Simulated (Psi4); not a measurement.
# C4H14AuClP2 (SMILES C[PH](C)->[Au]([Cl])<-[PH](C)C): levels of theory compared

Wanted: a comparison of 5 runs (HF/def2-SVP, B3LYP/def2-SVP, PBE0/def2-SVP, MP2/def2-SVP, MP2/def2-SVPD) of C4H14AuClP2. 

The calculation is run with Psi4 1.11.

### 1 Starting point

C4H14AuClP2 has 22 atoms, charge 0, and is taken as a singlet. As SMILES, `C[PH](C)->[Au]([Cl])<-[PH](C)C`. The shape comes from GFN2-xTB, which is rough for such elements, and wasn't checked as a minimum.

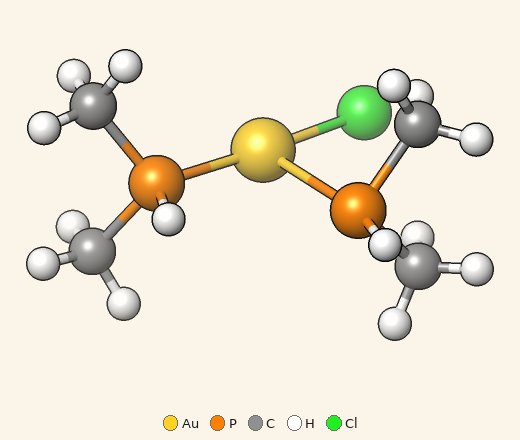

Viewed from a chosen angle; gold amber, phosphorus orange, carbon grey, hydrogen white, chlorine green.

### 2 Energy and gradient at HF/def2-SVP (density fitting, core potential) (run 1)

c4h14auclp2.inp reads:

```
memory 3300 MB

molecule mol {
  0 1
  Au     0.124600     0.013160    -1.372840
  P      1.851530     0.004650     0.076960
  C      2.970500    -1.430900     0.021010
  C      2.987360     1.427330     0.025970
  H      1.513970     0.004020     1.418780
  H      2.389690    -2.335410     0.198900
  H      3.760780    -1.342710     0.766880
  H      3.408150    -1.487360    -0.976700
  H      3.424690     1.483060    -0.971820
  H      2.417330     2.337690     0.208350
  H      3.777120     1.326550     0.770800
  P     -1.753940    -0.000710     0.776820
  C     -2.744280     1.392620     0.111020
  C     -2.732980    -1.395480     0.097210
  H     -2.350200    -0.009460     2.049630
  H     -2.372380     2.333040     0.515380
  H     -3.795700     1.266420     0.366370
  H     -2.625450     1.392860    -0.972340
  H     -2.614420    -1.383670    -0.986130
  H     -2.353280    -2.336870     0.491980
  H     -3.785330    -1.280530     0.353930
  Cl    -1.497770     0.021710    -2.970140
  symmetry c1
}

set puream true
set e_convergence 1e-09
set d_convergence 1e-08
set scf_type df

result = gradient('hf/def2-SVP')
print_variables()
```

Started as:

```
$ psi4 -n 1 c4h14auclp2.inp c4h14auclp2.out
```

c4h14auclp2.out:

```text
Psi4 1.11 release

gradient() will perform analytic gradient computation.

   => Loading Basis Set <=

    Name: DEF2-SVP
    Role: ORBITAL
    Keyword: BASIS

    !!!  WARNING: ECP capability is in beta. Please check occupations closely.  !!!

         ---------------------------------------------------------
                                   SCF
                              RHF Reference
                        1 Threads,   3147 MiB Core
         ---------------------------------------------------------

  ==> Geometry <==

    Molecular point group: c1
    Full point group: C1

    Geometry (in Angstrom), charge = 0, multiplicity = 1:

[... 98 lines left out ...]
                           Total Energy        Delta E     RMS |[F,P]|
[... 5 lines left out ...]
   @DF-RHF iter   4: -1434.97502484124425   -4.31001e-03   8.08905e-05 DIIS
[... 4 lines left out ...]
   @DF-RHF iter   9: -1434.97542108588482   -7.40772e-08   3.65836e-07 DIIS
[... 28 lines left out ...]
    Final Occupation by Irrep:
[... 12 lines left out ...]
    Total Energy =                      -1434.9754210962746583
[... 107 lines left out ...]
  "SCF TOTAL ENERGY"         =>   -1434.975421096275
[... 2 lines left out ...]
  Array Variable Map:
  ----------------------------------------------------------------------------
  "CURRENT DIPOLE"           =>       2.176660744812 ... 2.183805009339 1 by 3
  "CURRENT GRADIENT"         =>      -0.015692859511 ... 0.021541827128 22 by 3
  "HF TOTAL GRADIENT"        =>      -0.015692859511 ... 0.021541827128 22 by 3
  "SCF DIPOLE"               =>       2.176660744812 ... 2.183805009339 1 by 3
  "SCF TOTAL ENERGIES"       =>   -1434.005289542358 ... -1434.975421096275 1 by 13
  "SCF TOTAL GRADIENT"       =>      -0.015692859511 ... 0.021541827128 22 by 3

    Psi4 run time: 0:00:14.50
```

Run time: 15 s. Hardware: 1 thread of Intel Xeon 6975P-C (Granite Rapids), shared host; peak memory 0.77 GiB.

### 3 Energy and forces at B3LYP/def2-SVP (density fitting, core potential) (run 2)

run.py reads:

```python
import psi4

psi4.set_memory(3300000000)
psi4.set_num_threads(1)
psi4.core.set_output_file('psi4.out', False)

geom = psi4.geometry("""
0 1
Au     0.124600     0.013160    -1.372840
P      1.851530     0.004650     0.076960
C      2.970500    -1.430900     0.021010
C      2.987360     1.427330     0.025970
H      1.513970     0.004020     1.418780
H      2.389690    -2.335410     0.198900
H      3.760780    -1.342710     0.766880
H      3.408150    -1.487360    -0.976700
H      3.424690     1.483060    -0.971820
H      2.417330     2.337690     0.208350
H      3.777120     1.326550     0.770800
P     -1.753940    -0.000710     0.776820
C     -2.744280     1.392620     0.111020
C     -2.732980    -1.395480     0.097210
H     -2.350200    -0.009460     2.049630
H     -2.372380     2.333040     0.515380
H     -3.795700     1.266420     0.366370
H     -2.625450     1.392860    -0.972340
H     -2.614420    -1.383670    -0.986130
H     -2.353280    -2.336870     0.491980
H     -3.785330    -1.280530     0.353930
Cl    -1.497770     0.021710    -2.970140
units angstrom
symmetry c1
no_reorient
no_com
""")

psi4.set_options({
    'basis': 'def2-SVP',
    'puream': True,
    'e_convergence': 1e-09,
    'd_convergence': 1e-08,
    'scf_type': 'df',
    'dft_radial_points': 99,
    'dft_spherical_points': 590,
})

result, w = psi4.gradient('b3lyp', return_wfn=True)
psi4.oeprop(w, 'QUADRUPOLE', 'DIPOLE', 'MAYER_INDICES', title='B3LYP')
print('gradient / Eh bohr^-1')
print(result.np.round(6))
print(f'energy = {w.energy():.10f} Eh')
```

Started as:

```
$ python run.py
```

psi4.out:

```text
gradient() will perform analytic gradient computation.

   => Loading Basis Set <=

    Name: DEF2-SVP
    Role: ORBITAL
    Keyword: BASIS

    !!!  WARNING: ECP capability is in beta. Please check occupations closely.  !!!

         ---------------------------------------------------------
                                   SCF
                              RKS Reference
                        1 Threads,   3147 MiB Core
         ---------------------------------------------------------

  ==> Geometry <==

    Molecular point group: c1
    Full point group: C1

    Geometry (in Angstrom), charge = 0, multiplicity = 1:

[... 152 lines left out ...]
                           Total Energy        Delta E     RMS |[F,P]|
[... 5 lines left out ...]
   @DF-RKS iter   4: -1439.19259759967485   -9.15042e-03   3.54029e-04 ADIIS/DIIS
[... 4 lines left out ...]
   @DF-RKS iter   9: -1439.19531771406264   -1.02473e-07   4.60981e-07 DIIS
[... 31 lines left out ...]
    Final Occupation by Irrep:
[... 12 lines left out ...]
    DFT Exchange-Correlation Energy =     -92.6274360475468796
[... 18 lines left out ...]
 Dipole Y            :         -1.1620179            1.1475551           -0.0144628
[... 141 lines left out ...]
 Dipole Z            :        113.4262892         -111.5020995            1.9241897
[... 47 lines left out ...]
                21                  22

    1     0.00312205444893     0.86213705508673
    2     0.00023587658338     0.12890869638103
    3     0.00005255548301     0.00279171207336
[... 18 lines of this table left out ...]
   22     0.00080513358154     0.00000000000000

  Atomic Valences:

 #  #
 Irrep: 1
      1:    1.971373779481820
      2:    4.008465565727037
      3:    3.930042428573651
      4:    3.929784439054961
      5:    0.964836215935919
      6:    0.985303705256884
      7:    0.989114316351010
      8:    0.987451994773784
      9:    0.987523436542873
     10:    0.985343097096925
     11:    0.989147126265296
     12:    3.289611639073120
     13:    3.902379470016441
     14:    3.902323129485272
     15:    0.940904478096928
     16:    0.981486796405379
     17:    0.988387149527534
     18:    1.055490702838942
     19:    1.055276215486009
     20:    0.981460343397155
     21:    0.988390470423685
     22:    1.171513231227125
```

Standard output:

```text
gradient / Eh bohr^-1
[[-1.4584e-02 -1.5600e-04  5.1160e-03]
 [-1.1053e-02  3.8000e-05  2.8210e-03]
 [ 6.7300e-04 -2.8000e-05  2.6300e-03]
 [ 7.7600e-04  1.0500e-04  2.6080e-03]
 [ 7.2920e-03 -5.2000e-05 -1.3392e-02]
 [ 2.3560e-03  6.5720e-03 -8.5200e-04]
 [-5.0500e-03  3.2700e-04 -4.6290e-03]
 [-3.2610e-03  1.9450e-03  5.3070e-03]
 [-3.3090e-03 -1.9190e-03  5.3570e-03]
 [ 2.3020e-03 -6.6490e-03 -8.9100e-04]
 [-5.0530e-03 -2.4600e-04 -4.6230e-03]
 [ 5.5900e-04  3.1000e-05 -6.0420e-03]
 [ 2.4400e-04 -1.3810e-03 -4.5000e-04]
 [ 2.2100e-04  1.3650e-03 -4.3000e-04]
 [ 2.1450e-03  7.8000e-05 -1.3806e-02]
 [-1.1890e-03 -7.7430e-03 -2.2590e-03]
 [ 7.7960e-03 -1.9190e-03 -6.0700e-04]
 [ 9.3600e-04 -1.9080e-03  6.2240e-03]
 [ 9.3700e-04  1.8620e-03  6.2360e-03]
 [-1.2510e-03  7.7520e-03 -2.1700e-03]
 [ 7.7970e-03  1.9890e-03 -5.9300e-04]
 [ 1.0704e-02 -6.3000e-05  1.4438e-02]]
energy = -1439.1953177195 Eh
```

Wall time 73 s (1 thread of Intel Xeon 6975P-C (Granite Rapids), shared host); peak memory 2.1 GiB.

Runs 3 to 4 aren't shown in full; the table further down has their settings and results.

### 4 A single-point energy at MP2/def2-SVPD (density fitting, core potential, density fitting for correlation, ddPCM water) (run 5)

c4h14auclp2.xyz reads:

```xyz
22
C4H14AuClP2
Au     0.124600     0.013160    -1.372840
P      1.851530     0.004650     0.076960
C      2.970500    -1.430900     0.021010
C      2.987360     1.427330     0.025970
H      1.513970     0.004020     1.418780
H      2.389690    -2.335410     0.198900
H      3.760780    -1.342710     0.766880
H      3.408150    -1.487360    -0.976700
H      3.424690     1.483060    -0.971820
H      2.417330     2.337690     0.208350
H      3.777120     1.326550     0.770800
P     -1.753940    -0.000710     0.776820
C     -2.744280     1.392620     0.111020
C     -2.732980    -1.395480     0.097210
H     -2.350200    -0.009460     2.049630
H     -2.372380     2.333040     0.515380
H     -3.795700     1.266420     0.366370
H     -2.625450     1.392860    -0.972340
H     -2.614420    -1.383670    -0.986130
H     -2.353280    -2.336870     0.491980
H     -3.785330    -1.280530     0.353930
Cl    -1.497770     0.021710    -2.970140
```

calc.py reads:

```python
import psi4

psi4.set_memory(3300000000)
psi4.set_num_threads(1)
psi4.core.set_output_file('psi4.out', False)

with open('c4h14auclp2.xyz') as f:
    atoms = ''.join(f.readlines()[2:])
geom = psi4.geometry('0 1\n' + atoms + 'symmetry c1')

options = {'num_frozen_docc': 19, 'mp2_type': 'df', 'damping_percentage': 40, 'orbital_optimizer_package': 'ooo', 'e_convergence': 1e-07, 'maxiter': 100, 'ddx': True, 'ddx_model': 'pcm', 'ddx_solvent': 'water', 'ddx_radii_set': 'uff'}
psi4.set_options(options)

E, wfn = psi4.energy("mp2/def2-SVPD", molecule=geom, return_wfn=True)
print(f'total energy {E:.8f} hartree = {E * 27.211386:.5f} eV')
```

Started as:

```
$ python calc.py
```

psi4.out:

```text
SCF Algorithm Type (re)set to DF.
  PCM or DDX continuum solvation does not make use of molecular symmetry: further calculations in C1 point group.

   => Loading Basis Set <=

    Name: DEF2-SVPD
    Role: ORBITAL
    Keyword: BASIS

    !!!  WARNING: ECP capability is in beta. Please check occupations closely.  !!!

         ---------------------------------------------------------
                                   SCF
                              RHF Reference
                        1 Threads,   3147 MiB Core
         ---------------------------------------------------------

  ==> Geometry <==

    Molecular point group: c1
    Full point group: C1

    Geometry (in Angstrom), charge = 0, multiplicity = 1:

[... 172 lines left out ...]
   @DF-RHF iter   7: -1434.98376043098074   -4.31107e-02   3.33305e-05 DIIS/DAMP=40%
[... 9 lines left out ...]
   @DF-RHF iter  17: -1435.01361377587409    1.41949e-04   1.46797e-07 DIIS/DAMP=40%
[... 9 lines left out ...]
   @DF-RHF iter  27: -1435.01361204006025   -2.97591e-06   4.88524e-08 DIIS/DAMP=40%
[... 9 lines left out ...]
  Energy and wave function converged.
[... 55 lines left out ...]
 Dipole Z            :        -73.8978589           77.0282420            3.1303831
[... 57 lines left out ...]
	 SCS Total Energy          =   -1436.4157566060277986 [Eh]
[... 2 lines left out ...]
	total time  =          4 seconds =       0.07 minutes
```

Standard output:

```text
total energy -1436.46356993 hartree = -39088.16468 eV
```

It took 4.2 min on 1 thread of Intel Xeon 6975P-C (Granite Rapids), shared host; peak memory 1.4 GiB.

### 5 All runs side by side

| run | level | task | frozen core orbitals | fitting correlation | energy (Eh) | dipole moment (D) | HOMO energy (eV) | LUMO energy (eV) | wall time |
| --- | --- | --- | --- | --- | --- | --- | --- | --- | --- |
| 1 | HF/def2-SVP (density fitting, core potential) | gradient | 0 | – | -1434.975421 | 7.84 | -8.35 | 2.44 | 15 s |
| 2 | B3LYP/def2-SVP (density fitting, core potential) | gradient | 0 | – | -1439.195318 | 7.01 | -5.65 | -0.43 | 73 s |
| 3 | PBE0/def2-SVP (density fitting, core potential) | gradient | 0 | – | -1438.486079 | 7.12 | -5.86 | -0.24 | 75 s |
| 4 | MP2/def2-SVP (density fitting, core potential, density fitting for correlation) | energy | 19 | density fitting | -1436.345780 | – | -8.35 | 2.44 | 9.9 s |
| 5 | MP2/def2-SVPD (density fitting, core potential, density fitting for correlation, ddPCM water) | energy | 19 | density fitting | -1436.463570 | – | -8.46 | 1.61 | 4.2 min |

### 6 Summary of results

| quantity | value |
| --- | --- |
| run 5: total energy | -1436.46357 Eh |
| run 5: HOMO energy (Hartree–Fock orbitals) | -8.46 eV |
| run 5: LUMO energy (Hartree–Fock orbitals) | 1.61 eV |
| run 5: HOMO–LUMO gap (Hartree–Fock orbitals) | 10.06 eV |
| run 5: correlation energy (19 core orbitals frozen) | -1450.0 mEh |
| run 5: solvent term in the energy | -56.8 kJ/mol |

What this shows: Among the runs that give it from their own density at one geometry, the dipole moment runs from 7.01 D (B3LYP/def2-SVP) to 7.84 D (HF/def2-SVP). Among the runs that give it from their own density at one geometry, the HOMO–LUMO gap runs from 5.22 eV (B3LYP/def2-SVP) to 10.79 eV (HF/def2-SVP). Exact exchange widens orbital gaps. Totals of different functionals can't be ranked against each other. All runs together took 7.1 min, the longest 4.2 min.
